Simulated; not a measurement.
**Run report: MoTe2HC, geometry relaxation (part 1 of 2)**

- system: MoTe2HC (slab, 5 atoms in the cell)
- method: DFT, PBE, dispersion d3bj, plane waves, PAW, PAW set soft_1, spin-polarised

The input holds or restrains some coordinates. Forces given for the steps count only the free coordinates. Figures and captions count atoms from 1; the log counts them from 0 in places.

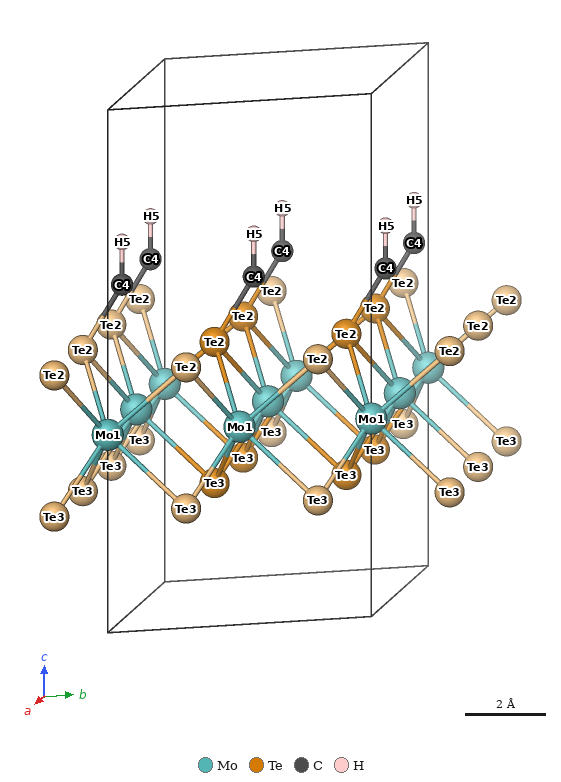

Figure 1. The starting structure (ball-and-stick view of the 2 × 2 repeat of the cell, with the vacuum cut short, seen slightly off an axis; neighbours outside the cell are drawn fainter; atoms are numbered from 1 in the order of the input). An atom can appear more than once, as a periodic image.

### The input
```yaml
crystal:
  lattice:
    - [3.5045966527, 0.0, 0.0]
    - [-1.7522983263, 3.0350697312, 0.0]
    - [0.0, 0.0, 20.2332143104]
  atoms:
    - { symbol: Mo, position: [0.0, 0.0, 0.2874781568] }
    - { symbol: Te, position: [0.3333333333, 0.6666666667, 0.3772615756] }
    - { symbol: Te, position: [0.3333333333, 0.6666666667, 0.1976947379] }
    - { symbol: C, position: [0.5, 1.0, 0.4623220885], spin: 1.0 }
    - { symbol: H, position: [0.5, 1.0, 0.5166881414] }
basis:
  xc_grid: 1
kpoints:
  mp_grid: { grid: [9, 9, 1] }
hamiltonian:
  xc: pbe
  pseudopotentials: { kind: paw, paw: { folder: soft_1 } }
  dispersion: d3bj
scf:
  occupations: { method: tetrahedron }
  convergence: { dr2_threshold: 1.0e-05 }
output:
  forces: true
  eigenvalues: true
magnetization:
  spin_polarized: true
relax:
  adjacent_minimum: "off"
  f_tol: 0.025
  max_steps: 16
  constraints: [{ sites: [0, 1, 2] }, { sites: [3, 4], fix: xy }]
efield:
  axis: 3
  dipole_correction: true
  ramp_width: 0.04
```

Launched with:
```bash
dft run input.yaml --threads 2 --pin off --max-ram 6144MiB --backend cpu --events-out ev --progress --plain --runs-dir out
```

### What the program printed
```
Warning: relax: with tetrahedron occupations the Hellmann–Feynman forces and the energy need not agree along the walk (scf.occupations.method in the input reference, under Limitations); prefer a smearing scheme for the relaxation and re-run the relaxed geometry with tetrahedron occupations for the final energies/DOS
Warning: scf.convergence.dr2_threshold = 1e-5 eV is looser than this run's default, which is 1e-7 eV or tighter. The error in the forces grows as the threshold's square root, so leave the key out unless less accurate forces are enough
The last accepted step is kept in [file] (removed where the run ends without a failure and the disk answers)
Engine: dft, aarch64-unknown-linux-gnu
Pseudopotentials: kind: paw
Pseudopotential: Mo, paw, valence charge 14, recommended cutoff 420 eV (normal), [file]
Pseudopotential: Te, paw, valence charge 16, recommended cutoff 420 eV (normal), [file]
Pseudopotential: C, paw, valence charge 4, recommended cutoff 420 eV (normal), [file]
Pseudopotential: H, paw, valence charge 1, recommended cutoff 420 eV (normal), [file]
Functional definition: PBE
  parameter kappa = 0.804
  parameter beta = 0.06672455060314922
  exchange = pbe_x(kappa = kappa, mu = beta*pi^2/3)
  correlation = pbe_c(beta = beta)
Crystal: 5 atoms, lattice volume = 215.215 Å³
Basis set: ecut = 420 eV, 4177 PW (Γ)
Bands: 32, of which v1, the nominal top of the filled ones, is band 26 counted from 1 (25 counted from 0)
Symmetry: 2 space group operations
k-points: 25 of 81 (time reversal used)
Non-local potential: Mo, projectors of the file, l = 0: 3, l = 1: 2, l = 2: 2, l = 3: 1
Non-local potential: Te, projectors of the file, l = 0: 2, l = 1: 2, l = 2: 2, l = 3: 1
Non-local potential: C, projectors of the file, l = 0: 2, l = 1: 2, l = 2: 1
Non-local potential: H, projectors of the file, l = 0: 2, l = 1: 1
PAW form: soft (Blöchl's): semilocal exchange-correlation on the pseudo side does not see the compensation charge
PAW one-centre angular grid: Mo, 590 points (default); XC on 64 Gauss nodes
PAW one-centre angular grid: Te, 590 points (default); XC on 64 Gauss nodes
PAW one-centre angular grid: C, 110 points (default); XC on 64 Gauss nodes
PAW one-centre angular grid: H, 110 points (default); XC on 64 Gauss nodes
Initial density: superposition of atomic densities (neutral atoms: chi_scale 0, normalization atom)
Starting moments: Σ|m| = 1 μB on 1 of 5 sites
Initial wavefunctions: pseudopotential atomic-orbital guess
Functional: x = pbe(κ = 0.804, μ = 0.2195149727645171), c = pbe(β = 0.06672455060314922)
SCF iter   1: F=—  HF=-19182.823753 eV  |F-HF|=—  |Δ(HF+E_count)|=         —  Δρ=4.02e-2 (↑2.86e-2 ↓4.02e-2)  dr2=3.47e1  dr2_m=1.27e-1  M=0.309 μB ∫|m|=0.467 μB  β_m=0.30  ethr=3.10e-3  p=0.000 e·Å  D=9.92e-7 V/Å  ΔV_dip=-0.00 eV  dr2_dipole=6.52e0  V_vac-E_F(+/−)=6.04/6.04 eV  ⟨swp⟩=11.3  Hψ=9051  notcnv=0
efield: sawtooth ramp at fractional position 0.8372 (placed from the atoms, in the widest stretch of the axis that holds none; the zero of the levels goes with the place), width 0.0400; the density the first Hamiltonian is built on has a dipole p = 0.000 e·Å; the dipole correction subtracts the counter field D = 9.92e-7 V/Å, which shifts the + side's vacuum level by -0.00 eV against the − side's; the planar-averaged density in the ramp window peaks in size at 1.8e-6 e/Å³
preconditioner: auto → none  [metal: no gap  n_scr=30 (ndim 8)  ℏωp=12.1 eV  f_vac=0.546  sad-step TF]
SCF iter   2: F=—  HF=-19180.535163 eV  |F-HF|=—  |Δ(HF+E_count)|=    2.29e0  Δρ=1.39e-2 (↑1.15e-2 ↓1.39e-2)  dr2=1.82e0  dr2_m=3.24e-2  M=0.850 μB ∫|m|=0.901 μB  β_m=1.00  ethr=3.10e-3  p=-0.000 e·Å  D=-5.09e-6 V/Å  ΔV_dip=0.00 eV  dr2_dipole=1.18e-1  V_vac-E_F(+/−)=5.76/5.76 eV  ⟨swp⟩=3.0  Hψ=3029  notcnv=0  defer=73  κ⁻¹=1.0e0(r=1)
SCF iter   3: F=—  HF=-19180.487536 eV  |F-HF|=—  |Δ(HF+E_count)|=   4.76e-2  Δρ=1.07e-2 (↑9.97e-3 ↓1.07e-2)  dr2=2.47e0  dr2_m=6.03e-3  M=0.939 μB ∫|m|=1.006 μB  β_m=1.00  ethr=3.10e-3  p=-0.116 e·Å  D=-9.78e-2 V/Å  ΔV_dip=1.98 eV  dr2_dipole=6.02e-1  V_vac-E_F(+/−)=5.15/3.17 eV  ⟨swp⟩=3.4  Hψ=2725  notcnv=0  defer=95  κ⁻¹=1.8e-1(r=2)
SCF iter   4: F=—  HF=-19180.296455 eV  |F-HF|=—  |Δ(HF+E_count)|=   1.91e-1  Δρ=6.95e-3 (↑6.86e-3 ↓6.95e-3)  dr2=1.19e0  dr2_m=1.28e-3  M=0.961 μB ∫|m|=1.048 μB  β_m=1.00  ethr=3.10e-3  p=0.019 e·Å  D=1.60e-2 V/Å  ΔV_dip=-0.32 eV  dr2_dipole=3.42e-1  V_vac-E_F(+/−)=4.68/5.01 eV  ⟨swp⟩=3.6  Hψ=2582  notcnv=0  defer=91  κ⁻¹=1.3e-2(r=3)
SCF iter   5: F=—  HF=-19180.200941 eV  |F-HF|=—  |Δ(HF+E_count)|=   9.55e-2  Δρ=4.31e-3 (↑4.27e-3 ↓4.31e-3)  dr2=9.79e-2  dr2_m=1.08e-3  M=0.994 μB ∫|m|=1.087 μB  β_m=1.00  ethr=2.33e-3  p=-0.007 e·Å  D=-6.05e-3 V/Å  ΔV_dip=0.12 eV  dr2_dipole=4.40e-3  V_vac-E_F(+/−)=4.39/4.27 eV  ⟨swp⟩=2.4  Hψ=2134  notcnv=0  defer=86  κ⁻¹=2.1e-3(r=4)
SCF iter   6: F=—  HF=-19180.185901 eV  |F-HF|=—  |Δ(HF+E_count)|=   1.50e-2  Δρ=1.62e-3 (↑1.42e-3 ↓1.62e-3)  dr2=1.66e-2  dr2_m=1.69e-4  M=1.000 μB ∫|m|=1.106 μB  β_m=1.00  ethr=1.92e-4  p=0.013 e·Å  D=1.06e-2 V/Å  ΔV_dip=-0.21 eV  dr2_dipole=2.95e-3  V_vac-E_F(+/−)=3.91/4.12 eV  ⟨swp⟩=2.4  Hψ=2356  notcnv=0  defer=88  κ⁻¹=3.0e-4(r=5)
SCF iter   7: F=—  HF=-19180.185830 eV  |F-HF|=—  |Δ(HF+E_count)|=   7.10e-5  Δρ=4.86e-4 (↑3.90e-4 ↓4.86e-4)  dr2=9.07e-4  dr2_m=9.59e-5  M=1.000 μB ∫|m|=1.113 μB  β_m=1.20  ethr=3.25e-5  p=0.022 e·Å  D=1.85e-2 V/Å  ΔV_dip=-0.37 eV  dr2_dipole=1.54e-4  V_vac-E_F(+/−)=3.75/4.12 eV  ⟨swp⟩=2.6  Hψ=2272  notcnv=0  defer=88
Mixer restart at iter 7: flushing history
spin-set hold released at iteration 7 (site moments contracting): the magnetisation degrees of freedom join the quasi-Newton model from the next iteration; the mixer history was flushed
SCF iter   8: F=—  HF=-19180.186884 eV  |F-HF|=—  |Δ(HF+E_count)|=   1.05e-3  Δρ=4.40e-4 (↑4.40e-4 ↓3.47e-4)  dr2=9.98e-3  dr2_m=2.09e-5  M=1.000 μB ∫|m|=1.116 μB  β_m=1.20  ethr=1.78e-6  p=0.028 e·Å  D=2.33e-2 V/Å  ΔV_dip=-0.47 eV  dr2_dipole=3.58e-3  V_vac-E_F(+/−)=3.70/4.17 eV  ⟨swp⟩=3.5  Hψ=2586  notcnv=0  defer=88  κ⁻¹=1.0e0(r=1)
SCF iter   9: F=—  HF=-19180.186471 eV  |F-HF|=—  |Δ(HF+E_count)|=   4.12e-4  Δρ=2.71e-4 (↑2.37e-4 ↓2.71e-4)  dr2=4.45e-4  dr2_m=7.41e-6  M=1.000 μB ∫|m|=1.117 μB  β_m=1.20  ethr=1.78e-6  p=0.023 e·Å  D=1.95e-2 V/Å  ΔV_dip=-0.39 eV  dr2_dipole=6.30e-5  V_vac-E_F(+/−)=3.72/4.12 eV  ⟨swp⟩=3.4  Hψ=2325  notcnv=0  defer=88  κ⁻¹=4.4e-3(r=2)
SCF iter  10: F=—  HF=-19180.186869 eV  |F-HF|=—  |Δ(HF+E_count)|=   3.98e-4  Δρ=1.53e-4 (↑1.53e-4 ↓1.50e-4)  dr2=2.87e-4  dr2_m=3.35e-7  M=1.000 μB ∫|m|=1.119 μB  β_m=1.20  ethr=8.72e-7  p=0.024 e·Å  D=1.99e-2 V/Å  ΔV_dip=-0.40 eV  dr2_dipole=6.04e-6  V_vac-E_F(+/−)=3.71/4.11 eV  ⟨swp⟩=2.8  Hψ=2044  notcnv=0  defer=88  κ⁻¹=3.7e-3(r=3)
SCF iter  11: F=—  HF=-19180.187009 eV  |F-HF|=—  |Δ(HF+E_count)|=   1.40e-4  Δρ=9.19e-5 (↑9.19e-5 ↓8.37e-5)  dr2=6.37e-5  dr2_m=5.29e-7  M=1.000 μB ∫|m|=1.119 μB  β_m=1.20  ethr=5.63e-7  p=0.025 e·Å  D=2.06e-2 V/Å  ΔV_dip=-0.42 eV  dr2_dipole=2.02e-6  V_vac-E_F(+/−)=3.71/4.12 eV  ⟨swp⟩=2.7  Hψ=2015  notcnv=0  defer=88  κ⁻¹=1.2e-3(r=4)
SCF iter  12: F=—  HF=-19180.187114 eV  |F-HF|=—  |Δ(HF+E_count)|=   1.04e-4  Δρ=3.58e-5 (↑3.51e-5 ↓3.58e-5)  dr2=5.05e-6  dr2_m=4.67e-7  M=1.000 μB ∫|m|=1.120 μB  β_m=1.20  ethr=1.96e-8  p=0.025 e·Å  D=2.07e-2 V/Å  ΔV_dip=-0.42 eV  dr2_dipole=4.12e-8  V_vac-E_F(+/−)=3.70/4.12 eV  ⟨swp⟩=3.5  Hψ=5932  notcnv=0  κ⁻¹=2.5e-4(r=5)
SCF iter  13: F=-19180.187143 eV  HF=-19180.187141 eV  |F-HF|=1.88e-6  |Δ(HF+E_count)|=   2.73e-5  Δρ=1.55e-5 (↑1.36e-5 ↓1.55e-5)  dr2=8.12e-7  dr2_m=8.15e-9  M=1.000 μB ∫|m|=1.119 μB  ethr=9.90e-9  p=0.025 e·Å  D=2.07e-2 V/Å  ΔV_dip=-0.42 eV  dr2_dipole=4.27e-9  V_vac-E_F(+/−)=3.70/4.12 eV  ⟨swp⟩=2.0  Hψ=5531  notcnv=0
SCF 1 converged in 13 iterations: F = -19180.187143 eV  dr2 = 8.12e-7
  greatest PAW one-centre occupation: 0.999 electrons in one spin orbital (limit 2), on the Mo atom at site 0 (counted from 0), in its partial waves of l = 0
relax step   1: F+E_penalty+E_count = -19180.18714315 eV  Δ(F+E_penalty+E_count) = +0.000e0 eV  max|allowed force component| = 3.102e-1 eV/Å  Δτ_max = 0.0000 Å  (13 SCF iters, accepted)
Initial density: handed on by an earlier stage of this run
Starting moments: Σ|m| = 1 μB on 1 of 5 sites; this step starts from the density that it was given
Initial wavefunctions: those handed on with the density
iter 1 solved again at ethr=3.67e-5 eV; its pass at ethr=3.10e-3 eV (dr2=1.87e-2 eV) is discarded
SCF iter   1: F=—  HF=-19180.197416 eV  |F-HF|=—  |Δ(HF+E_count)|=         —  Δρ=1.67e-3 (↑1.34e-3 ↓1.67e-3)  dr2=1.74e-2  dr2_m=6.13e-4  M=1.000 μB ∫|m|=1.118 μB  β_m=1.20  ethr=3.67e-5  p=0.025 e·Å  D=2.07e-2 V/Å  ΔV_dip=-0.42 eV  dr2_dipole=8.34e-4  V_vac-E_F(+/−)=3.74/4.16 eV  ⟨swp⟩=2.0  Hψ=5291  notcnv=0  defer=91
efield: sawtooth ramp at fractional position 0.8372 (handed on by an earlier solve), width 0.0400; the density the first Hamiltonian is built on has a dipole p = 0.025 e·Å; the dipole correction subtracts the counter field D = 2.07e-2 V/Å, which shifts the + side's vacuum level by -0.42 eV against the − side's; the planar-averaged density in the ramp window peaks in size at 2.4e-6 e/Å³
preconditioner: auto → none  [metal: no gap  n_scr=30 (ndim 8)  ℏωp=12.1 eV  f_vac=0.568]
SCF iter   2: F=—  HF=-19180.207043 eV  |F-HF|=—  |Δ(HF+E_count)|=   9.63e-3  Δρ=1.85e-3 (↑1.85e-3 ↓1.57e-3)  dr2=1.93e-1  dr2_m=1.71e-4  M=1.000 μB ∫|m|=1.117 μB  β_m=1.20  ethr=3.42e-5  p=0.011 e·Å  D=9.44e-3 V/Å  ΔV_dip=-0.19 eV  dr2_dipole=6.20e-2  V_vac-E_F(+/−)=3.79/3.98 eV  ⟨swp⟩=3.6  Hψ=2488  notcnv=0  defer=91  κ⁻¹=1.0e0(r=1)
SCF iter   3: F=—  HF=-19180.196258 eV  |F-HF|=—  |Δ(HF+E_count)|=   1.08e-2  Δρ=7.51e-4 (↑6.87e-4 ↓7.51e-4)  dr2=5.56e-3  dr2_m=1.68e-5  M=1.000 μB ∫|m|=1.115 μB  β_m=1.20  ethr=3.42e-5  p=0.030 e·Å  D=2.53e-2 V/Å  ΔV_dip=-0.51 eV  dr2_dipole=1.41e-3  V_vac-E_F(+/−)=3.67/4.18 eV  ⟨swp⟩=3.3  Hψ=2332  notcnv=0  defer=91  κ⁻¹=4.7e-3(r=2)
SCF iter   4: F=—  HF=-19180.196287 eV  |F-HF|=—  |Δ(HF+E_count)|=   2.87e-5  Δρ=4.33e-4 (↑4.17e-4 ↓4.33e-4)  dr2=3.26e-3  dr2_m=1.14e-6  M=1.000 μB ∫|m|=1.114 μB  β_m=1.20  ethr=1.09e-5  p=0.026 e·Å  D=2.19e-2 V/Å  ΔV_dip=-0.44 eV  dr2_dipole=2.03e-4  V_vac-E_F(+/−)=3.66/4.11 eV  ⟨swp⟩=2.9  Hψ=2311  notcnv=0  defer=90  κ⁻¹=4.3e-3(r=3)
SCF iter   5: F=—  HF=-19180.196009 eV  |F-HF|=—  |Δ(HF+E_count)|=   2.78e-4  Δρ=2.87e-4 (↑2.84e-4 ↓2.87e-4)  dr2=3.60e-4  dr2_m=7.67e-7  M=1.000 μB ∫|m|=1.113 μB  β_m=1.20  ethr=6.39e-6  p=0.028 e·Å  D=2.36e-2 V/Å  ΔV_dip=-0.48 eV  dr2_dipole=1.45e-5  V_vac-E_F(+/−)=3.67/4.15 eV  ⟨swp⟩=2.8  Hψ=2010  notcnv=0  defer=90  κ⁻¹=3.1e-4(r=4)
SCF iter   6: F=—  HF=-19180.196012 eV  |F-HF|=—  |Δ(HF+E_count)|=   3.38e-6  Δρ=1.29e-4 (↑1.26e-4 ↓1.29e-4)  dr2=6.28e-5  dr2_m=3.65e-7  M=1.000 μB ∫|m|=1.113 μB  β_m=1.20  ethr=7.06e-7  p=0.026 e·Å  D=2.21e-2 V/Å  ΔV_dip=-0.45 eV  dr2_dipole=3.76e-7  V_vac-E_F(+/−)=3.69/4.14 eV  ⟨swp⟩=2.3  Hψ=1970  notcnv=0  defer=90  κ⁻¹=1.3e-4(r=5)
iter 7 did not close the SCF: its close was put off for a magnetic moment that had not settled (scf_convergence_deferred on its scf_iter line)
SCF iter   7: F=-19180.196014 eV  HF=-19180.196014 eV  |F-HF|=4.39e-7  |Δ(HF+E_count)|=   1.78e-6  Δρ=2.74e-5 (↑2.21e-5 ↓2.74e-5)  dr2=3.27e-6  dr2_m=1.37e-7  M=1.000 μB ∫|m|=1.113 μB  β_m=1.20  ethr=1.96e-8  p=0.025 e·Å  D=2.14e-2 V/Å  ΔV_dip=-0.43 eV  dr2_dipole=2.65e-8  V_vac-E_F(+/−)=3.71/4.14 eV  ⟨swp⟩=3.0  Hψ=5924  notcnv=0  κ⁻¹=7.7e-6(r=6)
SCF iter   8: F=-19180.196012 eV  HF=-19180.196012 eV  |F-HF|=1.86e-7  |Δ(HF+E_count)|=   1.70e-6  Δρ=1.19e-5 (↑1.15e-5 ↓1.19e-5)  dr2=7.23e-7  dr2_m=6.87e-9  M=1.000 μB ∫|m|=1.114 μB  ethr=6.42e-9  p=0.025 e·Å  D=2.13e-2 V/Å  ΔV_dip=-0.43 eV  dr2_dipole=8.48e-9  V_vac-E_F(+/−)=3.71/4.14 eV  ⟨swp⟩=2.1  Hψ=4899  notcnv=0
SCF 2 converged in 8 iterations: F = -19180.196012 eV  dr2 = 7.23e-7
relax step   2: F+E_penalty+E_count = -19180.19601243 eV  Δ(F+E_penalty+E_count) = -8.869e-3 eV  max|allowed force component| = 1.196e-1 eV/Å  Δτ_max = 0.0364 Å  (8 SCF iters, accepted)
```

Time and hardware: the run behind this (5 atoms in its input) took 43 s on 2 threads of Arm Neoverse V1, with a peak memory of 0.57 GiB. The host was shared, and the program was a development build.
